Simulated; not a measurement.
## Nudged elastic band, with input and output: C₂H₆ClFSi (part 2 of 2)

Continued. System: C₂H₆ClFSi, SMILES FC(Cl)C[SiH3]. Method: RKS r2SCANh-D4/6-31G. One setting was made poor on purpose. It belongs to a series of runs on one base structure; here: band between the two ends.

Geometry of the input (Å):
```
F  -0.1186  0.3113  1.9427
C  0.7403  -0.3723  1.0499
Cl 1.2875  -1.9476  1.9296
C  0.0211  -0.6777  -0.2238
Si -0.7249  0.9273  -1.0040
H  1.6519  0.2124  0.9439
H  0.7114  -1.1404  -0.9349
H  -0.7887  -1.3880  -0.0316
H  -1.9887  1.3200  -0.3098
H  0.2797  2.0360  -0.8885
H  -1.0055  0.6621  -2.4528
```

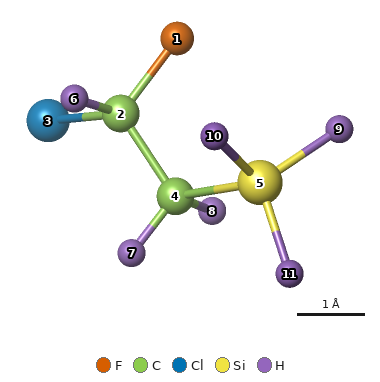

The starting structure (ball-and-stick view, seen at a tilt; atoms are numbered from 1 in the order of the input).

```
Total energy: -25280.91589456 eV, -929.0565231048 hartree
Atom 0 at    -0.266881    -0.930794     2.234151 Å, force     0.028472     0.015241    -0.037878 eV/Å
Atom 1 at     0.523861    -0.394939     1.194523 Å, force    -0.021469    -0.017434     0.037364 eV/Å
Atom 2 at     2.222179    -1.212014     1.314676 Å, force    -0.010633     0.006205     0.004778 eV/Å
Atom 3 at    -0.123434    -0.661798    -0.147884 Å, force    -0.011615     0.005885    -0.001923 eV/Å
Atom 4 at    -0.542668     0.940238    -1.134244 Å, force     0.009214     0.009674     0.014071 eV/Å
Atom 5 at     0.726198     0.644086     1.449815 Å, force     0.000954    -0.003975    -0.005389 eV/Å
Atom 6 at     0.511449    -1.297518    -0.769143 Å, force     0.002295    -0.007426    -0.001774 eV/Å
Atom 7 at    -1.047341    -1.218672     0.040769 Å, force     0.004721    -0.006448    -0.001831 eV/Å
Atom 8 at    -1.523474     1.770988    -0.361351 Å, force     0.002022    -0.001876    -0.002157 eV/Å
Atom 9 at     0.711864     1.736400    -1.338968 Å, force     0.000653     0.004263    -0.007830 eV/Å
Atom 10 at    -1.126351     0.567122    -2.461647 Å, force    -0.004615    -0.004110     0.002569 eV/Å
Dipole moment:    -0.279641     0.284257    -0.435604 e Å
this run last wrote the band of iteration 6 to [file]
```

The last band as extended XYZ (Å, eV, eV/Å)
```
11
Properties=species:S:1:pos:R:3:forces:R:3 image=0 energy=-25281.15431
F    -0.1186    0.3113    1.9427   -0.0012  -0.0030  -0.0007
C     0.7403   -0.3723    1.0499    0.0012   0.0076  -0.0055
Cl    1.2875   -1.9476    1.9296    0.0009  -0.0006   0.0002
C     0.0211   -0.6777   -0.2238    0.0003  -0.0053   0.0028
Si   -0.7249    0.9273   -1.0040   -0.0009   0.0008   0.0000
H     1.6519    0.2124    0.9439    0.0006  -0.0023   0.0027
H     0.7114   -1.1404   -0.9349    0.0004  -0.0008   0.0007
H    -0.7887   -1.3880   -0.0316   -0.0008   0.0019  -0.0002
H    -1.9887    1.3200   -0.3098   -0.0002   0.0015  -0.0002
H     0.2797    2.0360   -0.8885   -0.0004   0.0003   0.0004
H    -1.0055    0.6621   -2.4528    0.0000  -0.0002  -0.0001
11
Properties=species:S:1:pos:R:3:forces:R:3 image=1 energy=-25281.13929
F    -0.2703    0.1075    2.0127    0.0670  -0.0013  -0.0566
C     0.6845   -0.3711    1.0850   -0.0151  -0.0313   0.1093
Cl    1.4477   -1.9284    1.8404   -0.0471   0.0276   0.0015
C     0.0212   -0.6698   -0.2184    0.0223   0.0303  -0.0331
Si   -0.6956    0.9332   -1.0273   -0.0471  -0.0039  -0.0044
H     1.5084    0.3385    1.0508    0.0204  -0.0056  -0.0189
H     0.7435   -1.1120   -0.9104    0.0117  -0.0015  -0.0025
H    -0.7805   -1.3969   -0.0594   -0.0039   0.0041  -0.0118
H    -1.8512    1.4725   -0.2491   -0.0165  -0.0097   0.0097
H     0.3920    1.9670   -1.0822    0.0019  -0.0066   0.0162
H    -1.1342    0.6025   -2.4214    0.0065  -0.0022  -0.0094
11
Properties=species:S:1:pos:R:3:forces:R:3 image=2 energy=-25281.09498
F    -0.3776   -0.1424    2.0844    0.1180   0.0183  -0.1156
C     0.6318   -0.3736    1.1204   -0.0412   0.0124   0.1113
Cl    1.6621   -1.8387    1.7319   -0.0885  -0.0046   0.0260
C     0.0041   -0.6646   -0.2063    0.0459   0.0177  -0.0237
Si   -0.6654    0.9363   -1.0554   -0.0699   0.0208   0.0188
H     1.3278    0.4626    1.1544    0.0209  -0.0238  -0.0225
H     0.7390   -1.1098   -0.8823    0.0298   0.0017   0.0017
H    -0.8003   -1.3919   -0.0614    0.0072  -0.0030  -0.0265
H    -1.7273    1.5986   -0.2382   -0.0256  -0.0148   0.0252
H     0.4837    1.8890   -1.2239   -0.0039  -0.0113   0.0083
H    -1.2126    0.5776   -2.4029    0.0074  -0.0134  -0.0030
11
Properties=species:S:1:pos:R:3:forces:R:3 image=3 energy=-25281.02125
F    -0.4056   -0.4152    2.1547    0.1124   0.0651  -0.1373
C     0.5886   -0.3773    1.1494   -0.0614  -0.0085   0.1116
Cl    1.8914   -1.6750    1.5974   -0.0808  -0.0463   0.0509
C    -0.0332   -0.6628   -0.1884    0.0513   0.0225  -0.0205
Si   -0.6306    0.9398   -1.0831   -0.0808   0.0195   0.0245
H     1.1268    0.5631    1.2521    0.0347  -0.0163  -0.0302
H     0.6869   -1.1478   -0.8519    0.0405   0.0082  -0.0006
H    -0.8619   -1.3607   -0.0353    0.0196  -0.0130  -0.0314
H    -1.6430    1.6823   -0.2696   -0.0245  -0.0072   0.0312
H     0.5641    1.8257   -1.2943   -0.0130  -0.0130   0.0030
H    -1.2183    0.5711   -2.4103    0.0019  -0.0111  -0.0012
11
Properties=species:S:1:pos:R:3:forces:R:3 image=4 energy=-25280.94722
F    -0.3614   -0.6826    2.2080    0.0692   0.0696  -0.1024
C     0.5541   -0.3844    1.1735   -0.0488  -0.0500   0.1062
Cl    2.0856   -1.4600    1.4551   -0.0530  -0.0366   0.0362
C    -0.0779   -0.6619   -0.1689    0.0350   0.0211  -0.0201
Si   -0.5898    0.9423   -1.1097   -0.0604   0.0095   0.0192
H     0.9243    0.6232    1.3507    0.0354   0.0098  -0.0270
H     0.6070   -1.2147   -0.8156    0.0315   0.0022  -0.0073
H    -0.9495   -1.3016    0.0011    0.0172  -0.0143  -0.0231
H    -1.5834    1.7326   -0.3152   -0.0124   0.0031   0.0204
H     0.6375    1.7801   -1.3243   -0.0121  -0.0075   0.0009
H    -1.1812    0.5701   -2.4339   -0.0017  -0.0069  -0.0031
11
Properties=species:S:1:pos:R:3:forces:R:3 image=6 energy=-25280.94623
F    -0.1159   -1.2132    2.2004    0.0629  -0.0081  -0.0604
C     0.4983   -0.4183    1.2048   -0.0278  -0.0635   0.0676
Cl    2.3220   -0.8883    1.1779    0.0005   0.0538  -0.0274
C    -0.1485   -0.6644   -0.1388   -0.0020   0.0117   0.0025
Si   -0.5051    0.9431   -1.1385   -0.0079   0.0112   0.0130
H     0.5004    0.6061    1.5724   -0.0415   0.0167   0.0130
H     0.4554   -1.3472   -0.7406   -0.0148  -0.0390   0.0096
H    -1.1055   -1.1631    0.0511   -0.0226   0.0218   0.0027
H    -1.5197    1.7543   -0.3864    0.0208   0.0187  -0.0058
H     0.7438    1.7547   -1.3011    0.0181  -0.0129  -0.0056
H    -1.0596    0.5794   -2.4805    0.0143  -0.0104  -0.0091
11
Properties=species:S:1:pos:R:3:forces:R:3 image=7 energy=-25281.01554
F     0.0821   -1.4690    2.1141    0.0851   0.0309  -0.0958
C     0.4724   -0.4493    1.2120   -0.0190  -0.0768   0.0813
Cl    2.3474   -0.5233    1.0829   -0.0281   0.0654  -0.0268
C    -0.1671   -0.6684   -0.1326   -0.0025  -0.0006   0.0014
Si   -0.4760    0.9475   -1.1336   -0.0046   0.0189   0.0256
H     0.2731    0.5042    1.6985   -0.0519  -0.0106   0.0156
H     0.4223   -1.3755   -0.7217   -0.0202  -0.0426   0.0122
H    -1.1447   -1.1311    0.0487   -0.0265   0.0235   0.0056
H    -1.5046    1.7522   -0.3923    0.0233   0.0304  -0.0079
H     0.7745    1.7588   -1.2692    0.0244  -0.0188  -0.0079
H    -1.0141    0.5971   -2.4860    0.0200  -0.0197  -0.0033
11
Properties=species:S:1:pos:R:3:forces:R:3 image=8 energy=-25281.07262
F     0.2934   -1.6682    1.9875    0.0542   0.0874  -0.0989
C     0.4402   -0.4869    1.2193    0.0432  -0.0774   0.0884
Cl    2.2889   -0.1520    1.0847   -0.0739   0.0196  -0.0029
C    -0.1682   -0.6733   -0.1379   -0.0157  -0.0033  -0.0129
Si   -0.4566    0.9566   -1.1222   -0.0008   0.0259   0.0309
H     0.0531    0.3397    1.8130   -0.0331  -0.0176   0.0006
H     0.4408   -1.3675   -0.7234   -0.0025  -0.0313   0.0025
H    -1.1490   -1.1432    0.0103   -0.0107   0.0091   0.0026
H    -1.4357    1.7922   -0.3486    0.0155   0.0271  -0.0018
H     0.8111    1.7269   -1.3081    0.0172  -0.0145  -0.0110
H    -1.0526    0.6188   -2.4538    0.0067  -0.0250   0.0024
11
Properties=species:S:1:pos:R:3:forces:R:3 image=9 energy=-25281.09844
F     0.4542   -1.7750    1.8759    0.0120   0.0408  -0.0418
C     0.4033   -0.5214    1.2239    0.0489  -0.0319   0.0477
Cl    2.1658    0.1426    1.1898   -0.0430  -0.0024  -0.0012
C    -0.1368   -0.6819   -0.1628   -0.0162  -0.0003  -0.0181
Si   -0.4494    0.9671   -1.1071    0.0038   0.0148   0.0154
H    -0.1384    0.1671    1.8696   -0.0257   0.0016   0.0014
H     0.5337   -1.3230   -0.7427    0.0054  -0.0142  -0.0039
H    -1.0981   -1.2053   -0.0781   -0.0001   0.0001   0.0022
H    -1.3025    1.8521   -0.2445    0.0111   0.0132   0.0033
H     0.8279    1.6693   -1.4351    0.0080  -0.0064  -0.0081
H    -1.1942    0.6514   -2.3682   -0.0043  -0.0152   0.0032
11
Properties=species:S:1:pos:R:3:forces:R:3 image=10 energy=-25281.10713
F     0.5744   -1.8197    1.8021    0.0008  -0.0009   0.0004
C     0.3648   -0.5494    1.2235    0.0025   0.0012  -0.0034
Cl    2.0086    0.3654    1.3124   -0.0006  -0.0007   0.0006
C    -0.0925   -0.6943   -0.1944    0.0001  -0.0002  -0.0002
Si   -0.4460    0.9740   -1.0921   -0.0014   0.0024  -0.0002
H    -0.2998    0.0128    1.8770   -0.0019   0.0001   0.0008
H     0.6519   -1.2659   -0.7577   -0.0008   0.0005   0.0016
H    -1.0178   -1.2841   -0.1812   -0.0001   0.0001  -0.0002
H    -1.1304    1.9049   -0.1331    0.0018  -0.0015  -0.0029
H     0.8151    1.6022   -1.5901   -0.0029  -0.0015   0.0007
H    -1.3629    0.6972   -2.2457    0.0025   0.0006   0.0028
```

Summary

```json
{"quantity": "outcome", "value": "converged"}
{"quantity": "highest image above the start", "value": "0.238 eV"}
{"quantity": "highest image above the end", "value": "0.191 eV"}
{"quantity": "wall time", "value": "2.3 min"}
{"quantity": "peak memory", "value": "0.19 GiB"}
```

A deliberately poor setting: loose force. Whether the highest image is a saddle point, and of what order, was not checked.

Hardware: one thread of AMD EPYC 9B45 (Zen 5). The host was shared, and the program was a development build.
